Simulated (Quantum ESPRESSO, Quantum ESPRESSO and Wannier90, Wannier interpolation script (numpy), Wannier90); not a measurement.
## 1T TiTe2 monolayer: intrinsic spin Hall effect

How well does 1T TiTe2 monolayer turn a charge current into a spin current?

Main program and level: Quantum ESPRESSO and Wannier90; PBE, plane waves, spinors with spin–orbit coupling; Wannier interpolation.

### 1. The structure

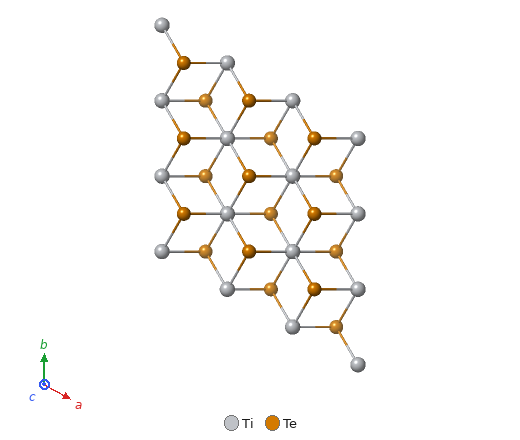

Start, viewed from above; titanium light grey, tellurium orange. 3×3×1 cells are drawn. Some periodic images of atoms are drawn too.

The cell holds 3 atoms: 1 Ti and 2 Te. Cell: a = 4.089 Å, b = 4.089 Å, c = 16.440 Å, α = 90.0°, β = 90.0°, γ = 120.0°. own sheet built from covalent radii, 13 A of vacuum; start for a relaxation. Vacuum lies along c.

Coordinates:

```cif
data_structure
_symmetry_space_group_name_H-M 'P 1'
_symmetry_Int_Tables_number 1
_cell_length_a 4.0886
_cell_length_b 4.0886
_cell_length_c 16.4400
_cell_angle_alpha 90.000
_cell_angle_beta 90.000
_cell_angle_gamma 120.000
_cell_volume 238.00
loop_
_atom_site_label
_atom_site_type_symbol
_atom_site_fract_x
_atom_site_fract_y
_atom_site_fract_z
_atom_site_occupancy
Ti1 Ti 0.00000 0.00000 0.50000 1
Te2 Te 0.33333 0.66667 0.60459 1
Te3 Te 0.66667 0.33333 0.39541 1
```

 

### 2. Coarse relaxation

The built sheet is only a guess, so atoms and in-plane cell are relaxed first, cheaply: no spin–orbit coupling and a coarse mesh. The height of the cell is held.

relax.in reads:

```
&control
  calculation = 'vc-relax', prefix = 'w', outdir = './tmp', pseudo_dir = './pseudo', forc_conv_thr = 2e-03, etot_conv_thr = 1e-5, nstep = 45
/
&system
  ibrav = 0, nat = 3, ntyp = 2
  ecutwfc = 76
  occupations = 'smearing', smearing = 'fd', degauss = 0.003675
/
&electrons
  conv_thr = 1e-09, mixing_beta = 0.4, electron_maxstep = 100
/
&ions
/
&cell
  cell_dofree = '2Dxy', press_conv_thr = 2.0
/
CELL_PARAMETERS angstrom
 4.0885600000 0.0000000000 0.0000000000
 -2.0442800000 3.5407970000 0.0000000000
 0.0000000000 0.0000000000 16.4400000000
ATOMIC_SPECIES
 Ti 1.0 Ti.upf
 Te 1.0 Te.upf
ATOMIC_POSITIONS crystal
 Ti 0.0000000000 0.0000000000 0.5000000000
 Te 0.3333333300 0.6666666700 0.6045915400
 Te 0.6666666700 0.3333333300 0.3954084600
K_POINTS automatic
 5 5 1 0 0 0
```

Launch:

```console
> OMP_NUM_THREADS=1 mpirun -n 4 pw.x -nk 4 -in relax.in > relax.out
```

Log:

```text
[excerpt: banner, timings and solver notes left out]
Program PWSCF v.7.5 starts
     bravais-lattice index     =            0
     lattice parameter (alat)  =       7.7263  a.u.
     unit-cell volume          =    1606.0898 (a.u.)^3
     number of atoms/cell      =            3
     number of atomic types    =            2
     number of electrons       =        44.00
     number of Kohn-Sham states=           26
[...]
Called by electrons:
     Called by c_bands:
     Called by *egterg:
     Called by h_psi:
                                        0.00s GPU  (    1445 calls)
     General routines
     Parallel routines
=------------------------------------------------------------------------------=
   JOB DONE.
=------------------------------------------------------------------------------=
=------------------------------------------------------------------------------=
   JOB DONE.
=------------------------------------------------------------------------------=
[key lines of the parts left out:]
!    total energy              =    -538.29498743 Ry
the Fermi energy is     1.0499 ev
convergence has been achieved in  15 iterations
```

It took 3.6 min on 4 MPI ranks of Arm Neoverse V2, shared host.

Over 12 geometries the lattice constant goes from 4.089 to 3.783 Å and the thickness between the outer atoms from 3.44 to 3.45 Å; the total force ends at 2.0e-4 eV/Å.

### 3. Relaxation

A finer mesh and a tighter force limit carry the relaxation on; a new start also renews the basis for the changed cell.

relax.in reads:

```
&control
  calculation = 'vc-relax', prefix = 'w', outdir = './tmp', pseudo_dir = './pseudo', forc_conv_thr = 4e-04, etot_conv_thr = 1e-5, nstep = 45
/
&system
  ibrav = 0, nat = 3, ntyp = 2
  ecutwfc = 76
  occupations = 'smearing', smearing = 'fd', degauss = 0.003675
/
&electrons
  conv_thr = 1e-09, mixing_beta = 0.4, electron_maxstep = 100
/
&ions
/
&cell
  cell_dofree = '2Dxy', press_conv_thr = 0.5
/
CELL_PARAMETERS angstrom
 3.7834966231 0.0000000000 0.0000000000
 -1.8917483116 3.2766041908 0.0000000000
 0.0000000000 0.0000000000 16.4400000000
ATOMIC_SPECIES
 Ti 1.0 Ti.upf
 Te 1.0 Te.upf
ATOMIC_POSITIONS crystal
 Ti 0.0000000000 0.0000000000 0.5000000000
 Te 0.3333333333 0.6666666667 0.6048936431
 Te 0.6666666667 0.3333333333 0.3951063569
K_POINTS automatic
 7 7 1 0 0 0
```

Log:

```text
[excerpt: banner, timings and solver notes left out]
[banner, memory and clock lines left out]
     bravais-lattice index     =            0
     lattice parameter (alat)  =       7.1498  a.u.
     unit-cell volume          =    1375.3580 (a.u.)^3
     number of atoms/cell      =            3
     number of atomic types    =            2
     number of electrons       =        44.00
     number of Kohn-Sham states=           26
[...]
total   stress  (Ry/bohr**3)                   (kbar)     P=       -0.32
  -0.00000171  -0.00000000   0.00000000           -0.25       -0.00        0.00
  -0.00000000  -0.00000171   0.00000000           -0.00       -0.25        0.00
   0.00000000   0.00000000  -0.00000312            0.00        0.00       -0.46
     XML data file, charge density, pseudopotentials, collected wavefunctions
                                        0.00s GPU  (     912 calls)
                                        0.00s GPU  (     912 calls)
[key lines of the parts left out:]
!    total energy              =    -538.29631146 Ry
the Fermi energy is     1.1775 ev
convergence has been achieved in  15 iterations
```

It took 1.9 min on 4 MPI ranks; 7.5 min of CPU time.

Over 9 geometries the lattice constant goes from 3.783 to 3.762 Å and the thickness between the outer atoms from 3.45 to 3.48 Å; the total force ends at 0.014 eV/Å.

### 4. SCF on spinors

Without spin–orbit coupling the spin Hall conductivity of a non-magnetic crystal vanishes, so the run uses two-component states. It also sets the energy scale for the windows of the Wannier step.

scf.in reads:

```
&control
  calculation = 'scf', prefix = 'w', outdir = './tmp', pseudo_dir = './pseudo'
/
&system
  ibrav = 0, nat = 3, ntyp = 2
  ecutwfc = 71
  occupations = 'smearing', smearing = 'fd', degauss = 0.003675
  nbnd = 59
  noncolin = .true., lspinorb = .true.
/
&electrons
  conv_thr = 1e-09, mixing_beta = 0.4, mixing_mode = 'plain', electron_maxstep = 100
/
CELL_PARAMETERS angstrom
 3.76203254 0.00000000 0.00000000
 -1.88101627 3.25801575 0.00000000
 0.00000000 0.00000000 16.44000000
ATOMIC_SPECIES
 Ti 1.0 Ti.upf
 Te 1.0 Te.upf
ATOMIC_POSITIONS crystal
 Ti -0.00000000 0.00000000 0.50000000
 Te 0.33333333 0.66666667 0.60592730
 Te 0.66666667 0.33333333 0.39407270
K_POINTS automatic
 7 7 1 0 0 0
```

Launch:

```console
> OMP_NUM_THREADS=1 mpirun -n 4 pw.x -nk 4 -in scf.in > scf.out
```

Log:

```text
[excerpt: banner, timings and solver notes left out]
[banner, memory and clock lines left out]
     bravais-lattice index     =            0
     lattice parameter (alat)  =       7.1092  a.u.
     unit-cell volume          =    1359.7972 (a.u.)^3
     number of atoms/cell      =            3
     number of atomic types    =            2
     number of electrons       =        44.00
     number of Kohn-Sham states=           59
     kinetic-energy cutoff     =      71.0000  Ry
     charge density cutoff     =     284.0000  Ry
     scf convergence threshold =      1.0E-09
     mixing beta               =       0.4000
     number of iterations used =            8  plain     mixing
     Exchange-correlation= PBE
                           (   1   4   3   4   0   0   0)
     Non magnetic calculation with spin-orbit
     celldm(1)=   7.109211  celldm(2)=   0.000000  celldm(3)=   0.000000
     celldm(4)=   0.000000  celldm(5)=   0.000000  celldm(6)=   0.000000
     crystal axes: (cart. coord. in units of alat)
               a(1) = (   1.000000   0.000000   0.000000 )
               a(2) = (  -0.500000   0.866025   0.000000 )
               a(3) = (   0.000000   0.000000   4.369978 )
     reciprocal axes: (cart. coord. in units 2 pi/alat)
               b(1) = (  1.000000  0.577350 -0.000000 )
               b(2) = (  0.000000  1.154701  0.000000 )
               b(3) = (  0.000000 -0.000000  0.228834 )
     PseudoPot. # 1 for Ti read from file:
     ./pseudo/Ti.upf
     Pseudo is Norm-conserving + core correction, Zval = 12.0
     Generated using ONCVPSP code by D. R. Hamann
     PseudoPot. # 2 for Te read from file:
     ./pseudo/Te.upf
     Pseudo is Norm-conserving + core correction, Zval = 16.0
     Generated using ONCVPSP code by D. R. Hamann
     atomic species   valence    mass     pseudopotential
     Ti               12.00     1.00000     Ti( 1.00)
     Te               16.00     1.00000     Te( 1.00)
     12 Sym. Ops., with inversion, found
   Cartesian axes
     site n.     atom                  positions (alat units)
         1        Ti     tau(   1) = (   0.0000000   0.0000000   2.1849891  )
         2        Te     tau(   2) = (  -0.0000000   0.5773503   2.6478891  )
         3        Te     tau(   3) = (   0.5000000   0.2886751   1.7220891  )
     number of k points=     8  Fermi-Dirac smearing, width (Ry)=  0.0037
                       cart. coord. in units 2pi/alat
        k(    1) = (   0.0000000   0.0000000   0.0000000), wk =   0.0204082
[... cut ...]
   -35.9437 -35.9437 -34.5269 -34.5269 -34.5248 -34.5248 -34.4984 -34.4984
   -34.4965 -34.4965 -34.4761 -34.4761 -34.4741 -34.4741 -32.9424 -32.9424
   -32.3039 -32.3039 -32.2735 -32.2735 -10.1025 -10.1025  -9.5066  -9.5066
    -2.3137  -2.3137  -1.7003  -1.7003  -0.9766  -0.9766  -0.2675  -0.2675
     0.0208   0.0208   0.5772   0.5772   1.7522   1.7522   2.4025   2.4025
     2.6594   2.6594   3.6042   3.6042   3.8431   3.8431   6.2399   6.2400
     6.7030   6.7030   7.7997
          k = 0.1429 0.4124 0.0000 ( 13733 PWs)   bands (ev):
   -56.2598 -56.2598 -35.9809 -35.9809 -35.9796 -35.9796 -35.9452 -35.9452
   -35.9432 -35.9432 -34.5250 -34.5250 -34.5225 -34.5225 -34.5011 -34.5011
   -34.4956 -34.4956 -34.4758 -34.4758 -34.4731 -34.4731 -32.9470 -32.9470
   -32.3154 -32.3154 -32.2713 -32.2713  -9.4668  -9.4668  -9.1525  -9.1525
    -2.6840  -2.6840  -2.3405  -2.3405  -1.3969  -1.3969  -0.7374  -0.7374
    -0.4580  -0.4580  -0.0367  -0.0367   1.8161   1.8161   2.3947   2.3947
     2.6913   2.6913   3.4025   3.4025   4.2081   4.2081   6.4252   6.4252
     7.2580   7.2580   7.3820
          k = 0.1429 0.5774 0.0000 ( 13714 PWs)   bands (ev):
   -56.2593 -56.2593 -35.9806 -35.9806 -35.9788 -35.9788 -35.9454 -35.9454
   -35.9430 -35.9430 -34.5248 -34.5248 -34.5209 -34.5209 -34.5023 -34.5023
   -34.4951 -34.4951 -34.4757 -34.4757 -34.4726 -34.4726 -32.9491 -32.9491
   -32.3205 -32.3205 -32.2702 -32.2702  -9.0498  -9.0498  -9.0299  -9.0299
    -3.3517  -3.3517  -2.6401  -2.6401  -1.1550  -1.1550  -0.7737  -0.7737
    -0.6836  -0.6836  -0.3184  -0.3184   1.7654   1.7654   2.4833   2.4833
     2.6687   2.6687   3.6196   3.6196   4.1734   4.1734   6.2377   6.2377
     6.6376   6.6376   8.0810
          k = 0.2857 0.4949 0.0000 ( 13746 PWs)   bands (ev):
   -56.2592 -56.2592 -35.9803 -35.9803 -35.9788 -35.9788 -35.9448 -35.9448
   -35.9435 -35.9435 -34.5242 -34.5242 -34.5208 -34.5208 -34.5015 -34.5015
   -34.4965 -34.4965 -34.4749 -34.4749 -34.4733 -34.4733 -32.9494 -32.9494
   -32.3207 -32.3207 -32.2712 -32.2712  -9.0220  -9.0220  -8.9419  -8.9419
    -2.8286  -2.8286  -2.5029  -2.5029  -1.8369  -1.8369  -1.2730  -1.2730
    -0.7681  -0.7681  -0.5103  -0.5103   2.2180   2.2180   2.3823   2.3823
     2.5788   2.5788   3.3453   3.3453   4.0494   4.0494   6.4723   6.4723
     7.0174   7.0175   7.6608
     the Fermi energy is     1.2169 ev
!    total energy              =    -538.09026159 Ry
     estimated scf accuracy    <          5.3E-10 Ry
     smearing contrib. (-TS)   =      -0.00135902 Ry
     internal energy E=F+TS    =    -538.08890257 Ry
     The total energy is F=E-TS. E is the sum of the following terms:
     one-electron contribution =   -1514.05194645 Ry
     hartree contribution      =     757.90611172 Ry
     xc contribution           =    -115.87513815 Ry
     ewald contribution        =     333.93207031 Ry
     convergence has been achieved in  10 iterations
     XML data file, charge density, pseudopotentials, collected wavefunctions
                                        0.00s GPU  (     116 calls)
                                        0.00s GPU  (     116 calls)
```

It took 56 s on 4 MPI ranks; 3.7 min of CPU time.

Read from the output:

```
Fermi energy : 1.217 eV
```

The run, held to time reversal, converged; its Fermi energy lies at 1.22 eV on this program's zero.

### 5. Reference path

A path that lies mostly off the mesh serves as the test of the interpolation.

bands.in reads:

```
&control
  calculation = 'bands', prefix = 'w', outdir = './tmp', pseudo_dir = './pseudo', verbosity = 'low'
/
&system
  ibrav = 0, nat = 3, ntyp = 2
  ecutwfc = 71
  occupations = 'smearing', smearing = 'fd', degauss = 0.003675
  nbnd = 59
  noncolin = .true., lspinorb = .true.
/
&electrons
  conv_thr = 1e-09, mixing_beta = 0.4, mixing_mode = 'plain', electron_maxstep = 100, diago_full_acc = .true.
/
CELL_PARAMETERS angstrom
 3.76203254 0.00000000 0.00000000
 -1.88101627 3.25801575 0.00000000
 0.00000000 0.00000000 16.44000000
ATOMIC_SPECIES
 Ti 1.0 Ti.upf
 Te 1.0 Te.upf
ATOMIC_POSITIONS crystal
 Ti -0.00000000 0.00000000 0.50000000
 Te 0.33333333 0.66666667 0.60592730
 Te 0.66666667 0.33333333 0.39407270
K_POINTS crystal_b
4
 0.00000000 0.00000000 0.00000000 10
 0.50000000 -0.00000000 0.00000000 10
 0.33333333 0.33333333 0.00000000 10
 0.00000000 0.00000000 0.00000000 10
```

Launch:

```console
> OMP_NUM_THREADS=1 mpirun -n 4 pw.x -nk 4 -in bands.in > bands.out
```

Log:

```text
[excerpt: banner, timings and solver notes left out]
[banner, memory and clock lines left out]
     bravais-lattice index     =            0
     lattice parameter (alat)  =       7.1092  a.u.
     unit-cell volume          =    1359.7972 (a.u.)^3
     number of atoms/cell      =            3
     number of atomic types    =            2
     number of electrons       =        44.00
     number of Kohn-Sham states=           59
     kinetic-energy cutoff     =      71.0000  Ry
     charge density cutoff     =     284.0000  Ry
     Exchange-correlation= PBE
[...]
-35.9442 -35.9442 -34.5311 -34.5311 -34.5260 -34.5260 -34.4979 -34.4979
   -34.4946 -34.4946 -34.4765 -34.4765 -34.4758 -34.4758 -32.9367 -32.9367
   -32.2886 -32.2886 -32.2761 -32.2761 -10.7255 -10.7255  -9.8999  -9.8999
    -2.9725  -2.9725  -0.3598  -0.3598  -0.2542  -0.2542  -0.0957  -0.0957
     1.6695   1.6695   1.6767   1.6767   1.7677   1.7677   2.0467   2.0467
     2.7310   2.7310   4.3465   4.3465   4.8272   4.8272   5.3352   5.3352
     5.9726   5.9726   6.8494
     XML data file, pseudopotentials, collected wavefunctions
                                        0.00s GPU  (     454 calls)
                                        0.00s GPU  (     454 calls)
```

Run time: 2.7 min. Hardware: 4 MPI ranks.

### 6. Non-self-consistent run

This interface needs every point of a uniform mesh, without symmetry, and many empty states for the outer window.

nscf.in reads:

```
&control
  calculation = 'nscf', prefix = 'w', outdir = './tmp', pseudo_dir = './pseudo', verbosity = 'low'
/
&system
  ibrav = 0, nat = 3, ntyp = 2
  ecutwfc = 71
  occupations = 'smearing', smearing = 'fd', degauss = 0.003675
  nbnd = 122
  noncolin = .true., lspinorb = .true.
  nosym = .true., noinv = .true.
/
&electrons
  conv_thr = 1e-09, mixing_beta = 0.4, mixing_mode = 'plain', electron_maxstep = 100, diago_full_acc = .true.
/
CELL_PARAMETERS angstrom
 3.76203254 0.00000000 0.00000000
 -1.88101627 3.25801575 0.00000000
 0.00000000 0.00000000 16.44000000
ATOMIC_SPECIES
 Ti 1.0 Ti.upf
 Te 1.0 Te.upf
ATOMIC_POSITIONS crystal
 Ti -0.00000000 0.00000000 0.50000000
 Te 0.33333333 0.66666667 0.60592730
 Te 0.66666667 0.33333333 0.39407270
K_POINTS crystal
16
 0.0000000000 0.0000000000 0.0000000000 0.06250000
 0.0000000000 0.2500000000 0.0000000000 0.06250000
 0.0000000000 0.5000000000 0.0000000000 0.06250000
 ... (the rest of the uniform mesh)
```

Launch:

```console
> OMP_NUM_THREADS=1 mpirun -n 4 pw.x -nk 4 -in nscf.in > nscf.out
```

Log:

```text
[excerpt: banner, timings and solver notes left out]
[banner, memory and clock lines left out]
     bravais-lattice index     =            0
     lattice parameter (alat)  =       7.1092  a.u.
     unit-cell volume          =    1359.7972 (a.u.)^3
     number of atoms/cell      =            3
     number of atomic types    =            2
     number of electrons       =        44.00
     number of Kohn-Sham states=          122
     kinetic-energy cutoff     =      71.0000  Ry
     charge density cutoff     =     284.0000  Ry
[...]
13.1625  13.1625  13.5006  13.5006  15.4083  15.4083  15.7985  15.7985
    16.0625  16.0625  16.2971  16.2971  16.8671  16.8671  16.9194  16.9194
    17.2159  17.2159  17.4290  17.4290  17.6361  17.6361  17.9504  17.9504
    19.0658  19.0658  19.3703  19.3703  19.4824  19.4824  19.7756  19.7756
    20.3919  20.3919
     the Fermi energy is     1.1711 ev
     (compare with:     1.2169 eV, computed in scf)
     XML data file, pseudopotentials, collected wavefunctions
                                        0.00s GPU  (     247 calls)
                                        0.00s GPU  (     247 calls)
```

Wall time 4.7 min (4 MPI ranks); 19 min of CPU time.

### 7. Overlaps, projections and spin matrices

Overlaps between neighbouring points give spreads and the position operator; the spin matrices serve the spin current.

pw2wan.in reads:

```
&inputpp
  outdir = './tmp', prefix = 'w', seedname = 'w'
  write_mmn = .true., write_amn = .true., write_spn = .true., spn_formatted = .true.
/
```

Launch:

```console
> OMP_NUM_THREADS=1 mpirun -n 4 pw2wannier90.x -in pw2wan.in > pw2wannier90.out
```

Log:

```text
[excerpt: banner, timings and solver notes left out]
[banner, memory and clock lines left out]
     Reading nscf_save data
     ./tmp/w.save/
     IMPORTANT: XC functional enforced from input :
     Exchange-correlation= PBE
                           (   1   4   3   4   0   0   0)
     Any further DFT definition will be discarded
     Please, verify this is what you really want
     Reading collected, re-writing distributed wavefunctions
      Spin CASE ( non-collinear )
  Wannier mode is: standalone
  -----------------
  *** Reading nnkp
  -----------------
[...]
0.000000    0.000000    2.184989  2  1  1    1.000000
[... cut ...]
  *** Compute  A projections
  Number of local k points =       16
  AMN calculated
  ---------------
  *** Compute  M
  ---------------
  Number of local k points =       16
  MMN calculated
  ------------------
  *** Compute  Spin
  ------------------
  Number of local k points =       16
  SPIN calculated
  *** Orbital terms are not computed
  *** SHC terms are not computed
  ----------------
  *** Write bands
  ----------------
  *** Plot info is not printed
  *** Parity info is not printed
  ------------
  *** Stop pp
  ------------
     Internal routines:
     Internal routines:
```

Run time: 33 s. Hardware: 4 MPI ranks; 2.2 min of CPU time.

(Continued in part 2 of 2.)

[Logs and program files are shortened in this print: banners, set-up blocks, solver, clock and traceback lines can be left out without a mark of their own.]

[Logs are printed without paths, hosts, clocks, repeated set-up lines and the standing remarks that a program may print on its own settings, such as how far it seeks lower states.]

[Hosts, paths, dates, database ids (printed as entryN), source tags and the programs' standing remarks are cut or masked in the printed files.]

[Where a cell is said to come from a database of computed structures, the database is the Materials Project.]

[Lattice constants of own cells that a recipe calls measured were typed without a cited source.]
